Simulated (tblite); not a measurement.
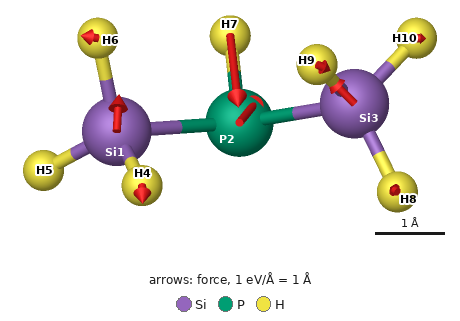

Starting geometry of Si$_{2}$PH$_{7}$ with the computed forces as red arrows. A ball-and-stick model, seen from a free direction.

Level of theory: GFN2-xTB geometry optimisation, gas phase in tblite 0.8.0. 

Question: Is this structure relaxed? If not, where do the atoms go?

Answer: It isn't relaxed: the largest force vector, on H7, is 1.52 eV/Å. The final displacements have little in common with the starting forces (cosine between the two patterns 0.14). The atom that moves furthest after the best rigid fit is H4 (0.75 Å). Largest moves by element: H 0.75 Å, Si 0.18 Å, P 0.14 Å. Some distances before and after: P2–H7 1.468 → 1.379 Å, Si1–H4 1.445 → 1.461 Å, Si3–H9 1.479 → 1.466 Å, Si1–P2 2.216 → 2.229 Å. Among the angles between lasting bonds that change: Si3–P2–H7 106.2° → 95.6°, Si1–P2–H7 105.1° → 95.7°, P2–Si1–H6 106.2° → 113.4°. Among other motions, groups turn about Si1–P2 by about 25°, P2–Si3 by about 25°. The energy falls by 5.71 kcal/mol in 72 geometry steps.

Time and hardware: the GFN2-xTB geometry optimisation behind this (10 atoms in its input) took 0.32 s of wall time on one thread of Arm Neoverse V1, with a peak memory of 0.18 GiB. The host was shared with other jobs.
